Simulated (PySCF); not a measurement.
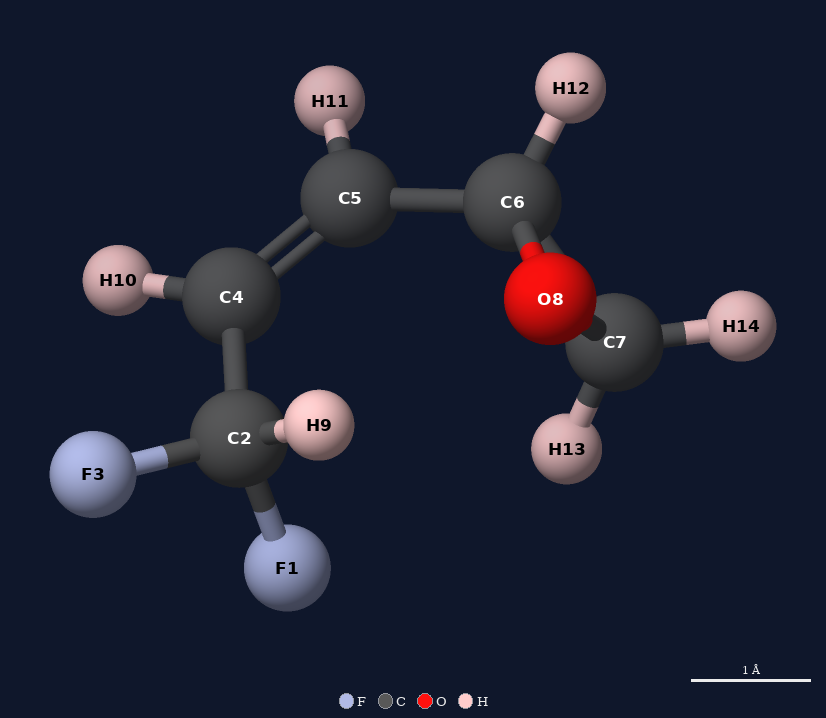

The atoms are numbered. The computed structure is the end point of a GFN2-xTB optimisation. No frequency run is at hand to confirm it as a minimum.

List the bonds and their lengths.

```json
{"bond": "F1–C2", "length (Å)": "1.367", "order": "single"}
{"bond": "C2–F3", "length (Å)": "1.356", "order": "single"}
{"bond": "C2–C4", "length (Å)": "1.499", "order": "single"}
{"bond": "C2–H9", "length (Å)": "1.099", "order": "single"}
{"bond": "C4–C5", "length (Å)": "1.327", "order": "double"}
{"bond": "C4–H10", "length (Å)": "1.080", "order": "single"}
{"bond": "C5–C6", "length (Å)": "1.479", "order": "single"}
{"bond": "C5–H11", "length (Å)": "1.081", "order": "single"}
{"bond": "C6–C7", "length (Å)": "1.475", "order": "single"}
{"bond": "C6–O8", "length (Å)": "1.399", "order": "single"}
{"bond": "C6–H12", "length (Å)": "1.088", "order": "single"}
{"bond": "C7–O8", "length (Å)": "1.394", "order": "single"}
{"bond": "C7–H13", "length (Å)": "1.084", "order": "single"}
{"bond": "C7–H14", "length (Å)": "1.084", "order": "single"}
```

Timing: the B3LYP/pcJ-1 indirect spin-spin coupling run behind this (14 atoms in its input) took 70 s of wall time on one thread (processor not recorded).
